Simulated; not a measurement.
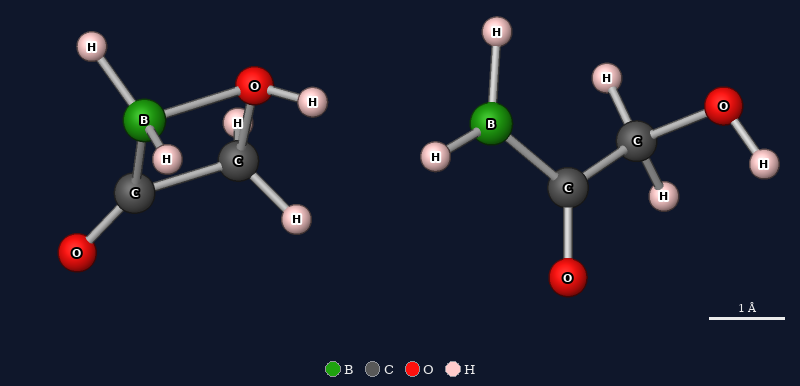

Two geometries of C₂H₅BO₂ (coarse preliminary run), drawn at one scale. One is the start of a relaxation, the other its converged end. Style: ball-and-stick. Shown at a tilt.

These are results of RKS PBE-D4/def2-SVP, not measurements. (force threshold 0.03 eV/Å; at most 200 steps)

### Which geometry has the lower energy?

The left one is the relaxed one. The start comes from a force field. Over 26 accepted moves (28 points after the start) the energy falls by 100.1 kJ/mol. The largest force component goes from 2.7 to 0.024 eV/Å. The line search rejected the trial steps at points 21, 24 of the run, counted from 0. An H atom moves most after the best rigid fit: 1.80 Å. Largest moves by element: H 1.80 Å, O 1.68 Å, B 0.71 Å, C 0.64 Å. Some distances before and after: B–O 3.291 → 1.736 Å, C–C 1.460 → 1.564 Å, B–H 1.156 → 1.225 Å, B–C 1.567 → 1.613 Å. New bonds form: B–O (3.29 → 1.74 Å). Among the angles between lasting bonds that change: B–C–C 120.8° → 92.7°, B–C–O 118.2° → 140.1°, C–C–O 108.5° → 93.5°. Among other motions, groups turn about C–C by about 85°, C–O by about 40°. Cost: 52 s on 2 threads of Arm Neoverse V1 (shared host).
